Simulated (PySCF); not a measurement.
**One shape, several levels: C3H9PS (SMILES CP(C)(C)=S)**

Aim: a comparison of 3 runs (HF/3-21G, B3LYP/6-31G*, PBE0/def2-SVP) of C3H9PS. Input form: a Python script.

Program for the calculation: PySCF 2.14.0.

## Step 1: Starting point

The species is C3H9PS (14 atoms), meant as a singlet with charge 0. SMILES: `CP(C)(C)=S`. The shape is that of a PBE0-D4/def2-TZVP optimisation.

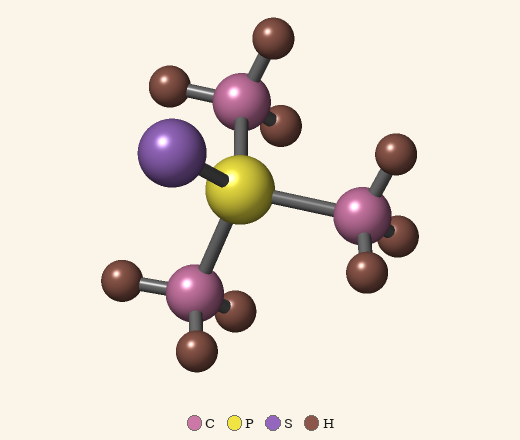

The structure, seen from a chosen angle (carbon pink, phosphorus yellow, sulfur purple, hydrogen brown).

## Step 2: Energy and gradient at HF/3-21G (run 1)

input.py reads:

```python
import pyscf.grad
from pyscf import gto, scf

mol = gto.M(
    atom='''
C     -2.999203     0.860392     0.312769
P      0.290281     0.857784    -0.636195
C      2.019947     0.643471     2.310587
C      0.743437    -2.200605    -2.106610
S      1.251055     3.696663    -2.741690
H     -3.382666     2.598789     1.351457
H     -3.450886    -0.772444     1.492581
H     -4.172402     0.842459    -1.381673
H      1.717081     2.379978     3.378622
H      4.029935     0.484431     1.883282
H      1.413345    -0.980787     3.431270
H      0.178598    -3.738672    -0.850679
H      2.733092    -2.402182    -2.605120
H     -0.371596    -2.269278    -3.838638
''',
    verbose=4,
    unit='bohr',
    max_memory=1860,
    spin=0,
    charge=0,
    basis='3-21g',
)

hf = scf.RHF(mol)
hf.conv_tol = 1e-10
hf.kernel()
if not hf.converged:
    hf = hf.newton().run(hf.mo_coeff, hf.mo_occ)

e_final = hf.e_tot
print('E = %.10f Eh' % e_final)
grad = hf.Gradients().kernel()
hf.analyze()
```

Started as:

```bash
$ OMP_NUM_THREADS=1 python input.py
```

Output:

```text
PySCF version 2.14.0

[... 88 lines left out ...]
MO #1   energy= -91.2280572749307  occ= 2
[... 13 lines left out ...]
MO #15  energy= -0.980063490918055 occ= 2
[... 13 lines left out ...]
MO #29  energy= -0.321494475761596 occ= 2
[... 13 lines left out ...]
MO #43  energy= 0.629583574853677  occ= 0
[... 13 lines left out ...]
MO #57  energy= 1.15175449664771   occ= 0
[... 13 lines left out ...]
MO #71  energy= 2.23604463683816   occ= 0
[... 88 lines left out ...]
Dipole moment(X, Y, Z, Debye): -1.55868, -4.60560,  3.41579
```

Run time: 6.3 s. Hardware: 1 thread of Intel Xeon at 2.70GHz, shared host; peak memory 0.14 GiB.

## Step 3: Energy and forces at B3LYP/6-31G(d) (Cartesian functions) (run 2)

job.py reads:

```python
import pyscf.grad
from pyscf import gto, dft

mol = gto.Mole()
mol.atom = '''
C   -1.587110   0.455300   0.165510
P    0.153610   0.453920  -0.336660
C    1.068910   0.340510   1.222710
C    0.393410  -1.164510  -1.114770
S    0.662030   1.956190  -1.450840
H   -1.790030   1.375220   0.715160
H   -1.826130  -0.408760   0.789840
H   -2.207940   0.445810  -0.731150
H    0.908640   1.259430   1.787890
H    2.132550   0.256350   0.996590
H    0.747910  -0.519010   1.815750
H    0.094510  -1.978420  -0.450160
H    1.446290  -1.271180  -1.378570
H   -0.196640  -1.200850  -2.031320
'''
mol.verbose = 3
mol.cart = True
mol.max_memory = 1860
mol.basis = '6-31g*'
mol.build()

mf = dft.RKS(mol, xc='b3lyp')
mf.conv_tol = 1e-10
mf.grids.level = 5
mf.kernel()
if not mf.converged:
    mf = mf.newton().run(mf.mo_coeff, mf.mo_occ)

e_final = mf.e_tot
print(f'total energy: {e_final:.8f} hartree')
grad = mf.Gradients().kernel()
dip = mf.dip_moment()
pop, q = mf.mulliken_pop()
```

Started as:

```bash
$ OMP_NUM_THREADS=1 python job.py
```

Output:

```text
converged SCF energy = -859.32066527358
total energy: -859.32066527 hartree
[... 8 lines left out ...]
Dipole moment(X, Y, Z, Debye): -1.34197, -3.96528,  2.94092
[... 116 lines left out ...]
charge of   13H =      0.19785
```

Run time: 80 s. Hardware: 1 thread of Intel Xeon at 2.70GHz, shared host; peak memory 1 GiB.

## Step 4: Energy and forces at PBE0/def2-SVP (run 3)

input.py reads:

```python
import pyscf.grad
from pyscf import gto, dft

system = gto.M(
    atom='''
C     -2.999203     0.860392     0.312769
P      0.290281     0.857784    -0.636195
C      2.019947     0.643471     2.310587
C      0.743437    -2.200605    -2.106610
S      1.251055     3.696663    -2.741690
H     -3.382666     2.598789     1.351457
H     -3.450886    -0.772444     1.492581
H     -4.172402     0.842459    -1.381673
H      1.717081     2.379978     3.378622
H      4.029935     0.484431     1.883282
H      1.413345    -0.980787     3.431270
H      0.178598    -3.738672    -0.850679
H      2.733092    -2.402182    -2.605120
H     -0.371596    -2.269278    -3.838638
''',
    verbose=3,
    basis='def2-svp',
    charge=0,
    max_memory=1860,
    unit='bohr',
)

mf = dft.RKS(system, xc='pbe0')
mf.grids.level = 5
mf.conv_tol = 1e-10
mf.kernel()
if not mf.converged:
    mf = mf.newton().run(mf.mo_coeff, mf.mo_occ)

etot = mf.e_tot
print('Final energy', etot)
grad = mf.Gradients().kernel()
dip = mf.dip_moment()
pop, q = mf.mulliken_pop()
```

Started as:

```bash
$ OMP_NUM_THREADS=1 python input.py
```

Output:

```text
converged SCF energy = -858.587040759857
Final energy -858.5870407598566
[... 8 lines left out ...]
Dipole moment(X, Y, Z, Debye): -1.24812, -3.68803,  2.73526
[... 138 lines left out ...]
charge of   13H =      0.08982
```

Run time: 95 s. Hardware: 1 thread of Intel Xeon at 2.70GHz, shared host; peak memory 1.3 GiB.

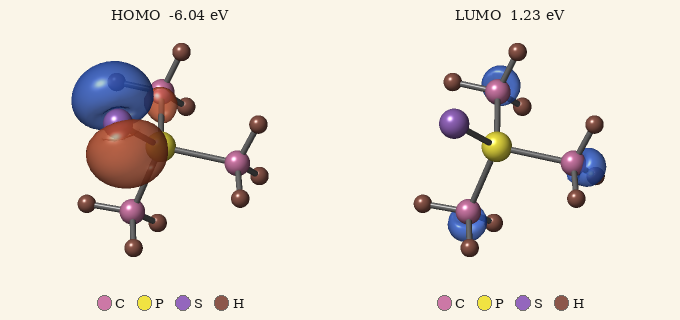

Frontier orbitals of this run, surfaces at ±0.2 Å^-3/2.

## Step 5: Overview of the runs

```csv
run,level,Cartesian functions,integration grid,energy (Eh),dipole moment (D),HOMO energy (eV),LUMO energy (eV),wall time
1,HF/3-21G,no,–,-852.752647,5.94,-8.75,5.71,6.3 s
2,B3LYP/6-31G* (Cartesian functions),yes,5,-859.320665,5.12,-5.82,1.63,80 s
3,PBE0/def2-SVP,no,5,-858.587041,4.76,-6.04,1.23,95 s
```

## Step 6: What came out

| quantity | value |
| --- | --- |
| run 3: total energy | -858.58704 Eh |
| run 3: dipole moment | 4.76 D |
| run 3: HOMO energy | -6.04 eV |
| run 3: LUMO energy | 1.23 eV |
| run 3: HOMO–LUMO gap | 7.27 eV |
| run 3: largest force on an atom | 0.379 eV/Å |

**Reading.** The dipole moment (its size) runs from 4.76 D (PBE0/def2-SVP) to 5.94 D (HF/3-21G). The two ends differ in method and basis. The HOMO–LUMO gap runs from 7.27 eV (PBE0/def2-SVP) to 14.46 eV (HF/3-21G). Totals of different functionals can't be ranked against each other. All runs together took 3 min, the longest 95 s.
